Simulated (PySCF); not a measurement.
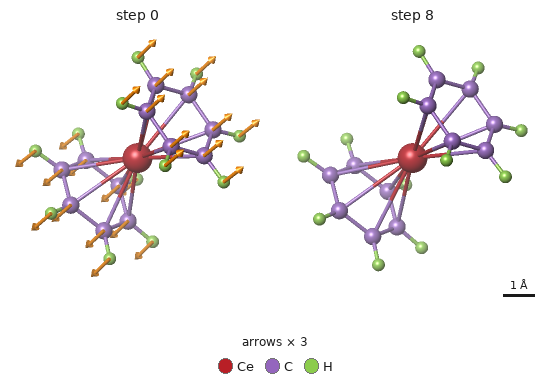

The structure of C₁₂H₁₂Ce (charge +3) before (left) and after (right) a relaxation, at one scale. The orange arrows give the displacements, 3 times their true length.

The picture is a ball-and-stick view, seen from a free direction.

Theory: PySCF 2.14.0, RKS TPSS, Ce lcecp-1-SVP with ECP47, C def2-SVP, H def2-SVP; non-relativistic Hamiltonian with scalar-relativistic core potentials; density fitting. Settings: symmetry kept (D6d).

Summarise the run.

Answer. The energy falls by 134.1 kJ/mol in 8 geometry steps. The largest force component goes from 0.78 to 0.0035 eV/Å. The largest moves after the best rigid fit, 0.34 Å, are those of H atoms. Largest moves by element: H 0.34 Å, C 0.33 Å. Ce stays in place. Some distances before and after: C–Ce 2.668 → 2.960 Å, C–C 1.410 → 1.420 Å, C–H 1.091 → 1.099 Å. Bond angles that change, for instance: Ce–C–H 124.5° → 121.7°.

Time and hardware: the PySCF run behind this (25 atoms in its input) took 2.6 min (wall time) on 8 threads of Arm Neoverse V2. The host was shared with other jobs, which can slow a run.
